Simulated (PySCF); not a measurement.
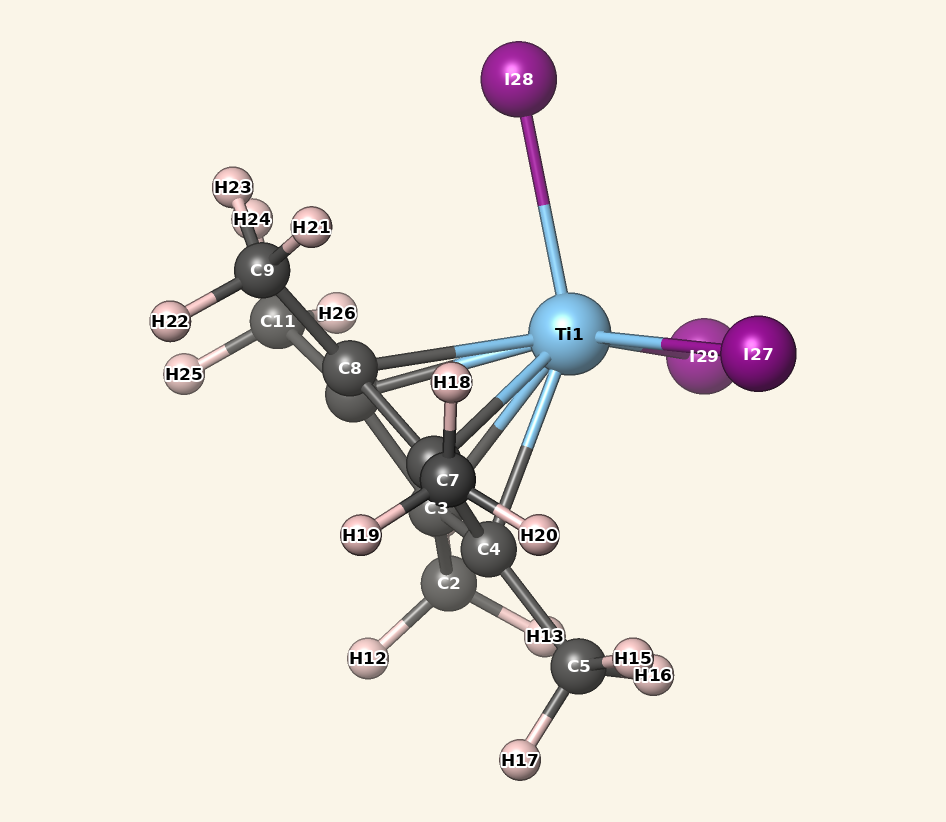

C6 lies behind C7. The molecule seen nearly along the C7–C6 bond, C7 in front. Distant atoms are faded towards the background colour. Charge 0, singlet. Computed geometry: PBE0-D3(BJ)/def2-SVP optimisation. No frequency run is at hand to confirm it as a minimum.

Question: What is the torsion angle H18–C7–C6–Ti1? The sign is positive where the front bond must turn clockwise to cover the back bond.

Answer: 53°, synclinal (gauche).

Cost: the PBE0-D3(BJ)/def2-SVP geometry optimisation behind this (29 atoms in its input) needed 13 min on 2 threads of AMD EPYC 9R45, with a peak memory of 4 GiB. The host was shared, so the time is rough.
